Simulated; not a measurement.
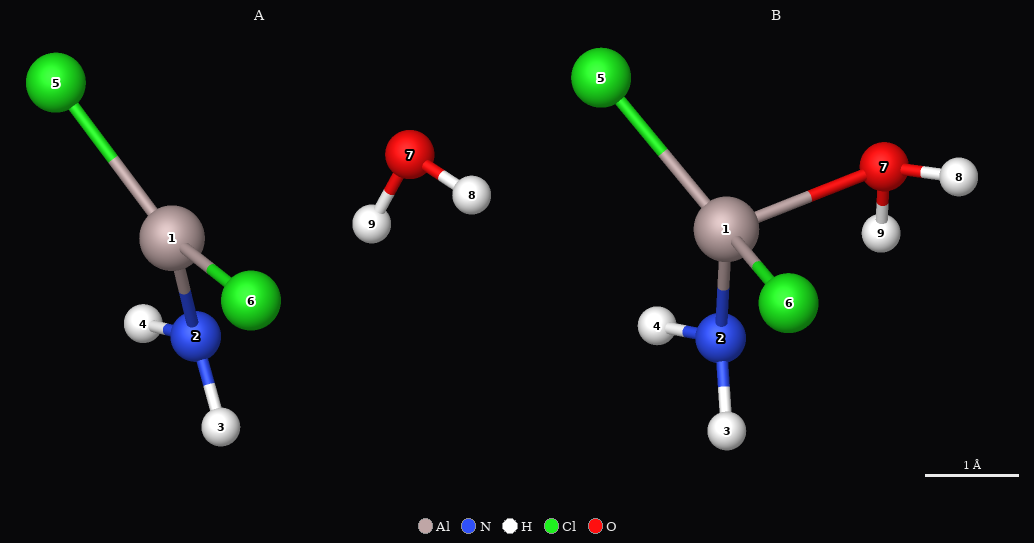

Two geometries of AlNH4OCl2, drawn at one scale. One is the start of a relaxation, the other its converged end. A ball-and-stick model, seen from a free direction.

These are results of RKS B3LYP/def2-SVP, not measurements. Set-up: no spin polarisation; force threshold 0.03 eV/Å; at most 50 steps.

**Which geometry has the lower energy?**

Structure B is the relaxed one. The run was meant to prepare an end point of a later path (reaction) calculation, from a guessed geometry; whether the relaxed structure still is that end point isn't judged here. Over 8 geometry steps the energy falls by 0.766 eV. The largest force component goes from 1.7 to 0.025 eV/Å. O7 moves most after the best rigid fit: 0.53 Å. Largest moves by element: O 0.53 Å, Al 0.46 Å, H 0.43 Å, Cl 0.32 Å, N 0.12 Å. Some distances before and after: Al1–O7 2.962 → 1.978 Å, Al1–H9 2.737 → 2.201 Å, Al1–N2 1.867 → 1.824 Å, Al1–Cl6 2.101 → 2.134 Å. New bonds form, among them: Al1–O7 (2.96 → 1.98 Å). Among the angles between lasting bonds that change: H8–O7–H9 103.4° → 109.1°, Cl5–Al1–Cl6 122.0° → 118.5°, H3–N2–H4 110.3° → 107.6°.

Limits of the set-up: the start holds two separate molecules, 2.3 Å apart at their closest, whose relative position is a soft coordinate and is computed without a dispersion correction.

Timing: the B3LYP/def2-SVP relaxation behind this (9 atoms in its input) took 26 s on 2 threads of Arm Neoverse V2, with a peak memory of 0.22 GiB. Command: `dft run input.yaml --threads 2 --pin off --max-ram 3072MiB --backend cpu --events-out ev --progress --plain --runs-dir out`. The host was shared with other jobs. The program was a development build.
